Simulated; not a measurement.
# Where the states of liquid Zn₃₆S₂₂Te₁₄ at 1800 K lie

Liquid Zn₃₆S₂₂Te₁₄ at 1800 K. The cell, 72 atoms, is a snapshot of molecular dynamics with a classical force field. Calculated with the LDA functional (a plane-wave cutoff of 420 eV and the Γ point alone). The curves show what each element contributes.

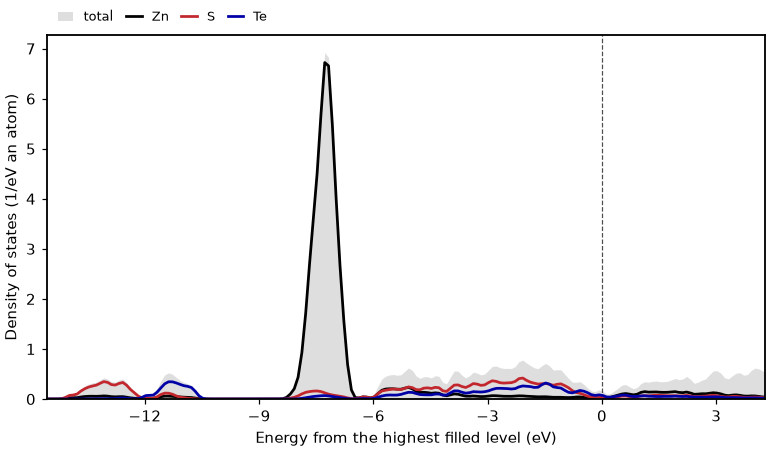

Filled and empty levels are 0.3 eV apart. Only the Γ point was run; other k-points may narrow this a little. The uppermost 1.5 eV of filled states are a mix of S p (45 %) and Te p (45 %). In the first eV above the gap, Zn s has the largest share (about 40 %). Above the gap the curves fall short of the total, since atomic orbitals describe the empty states only in part. Gaps from LDA are as a rule too small. Spin–orbit coupling is left out. This cell is one sample of the disorder; single levels at the edges of the gap, and with them its width, differ from sample to sample.

Cost of the run (SCF and DOS, LDA, Zn18Te7S11, 72 atoms, k-mesh 1×1×1, cutoff 420 eV): 43 s of wall time on 4 threads of Arm Neoverse V2, shared host.
